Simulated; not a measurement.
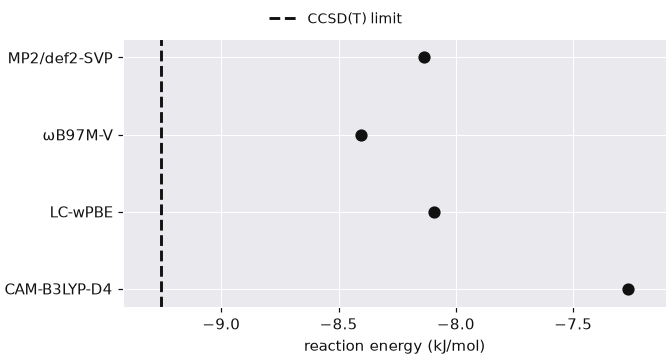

Electronic reaction energy of SnBr₂ ([Br][Sn][Br]) [singlet] + C₂H₅FSn (C[CH2][Sn][F]) [singlet] → C₂H₅BrSn (C[CH2][Sn][Br]) [singlet] + SnBrF ([F][Sn][Br]) [singlet] (SMILES in brackets) at several levels (functionals in def2-TZVPP unless a basis is named), isolated molecules at PBE0-D4 triple-zeta geometries, minima by their frequencies, no zero-point or thermal terms. The line is frozen-core CCSD(T) at the basis limit (MP2 extrapolated from triple and quadruple zeta, plus CCSD(T) less MP2 in a smaller set). No dispersion term is added to LC-wPBE. The distance of MP2/def2-SVP to the limit includes basis error. Core potentials past Kr.

> Which level comes closest to the line (CCSD(T) limit), and which misses most?

Closest ωB97M-V (−8.4 kJ/mol), against −9.3 kJ/mol; farthest CAM-B3LYP-D4 (−7.3 kJ/mol).

> What do zero-point energy and temperature add?

Zero-point change 0.6 kJ/mol; at 298.15 K and 1 bar the CCSD(T) limit plus thermal terms gives an enthalpy of reaction of −8.8 and a free energy of −10.0 kJ/mol (harmonic PBE0-D4 modes, ideal gas).

Note: no scalar relativity up to krypton; outer-core shells are correlated without core-valence functions, which makes the correlated values less sure; spin-orbit coupling is left out, and with Sn it can shift these values; one conformer of each flexible molecule.
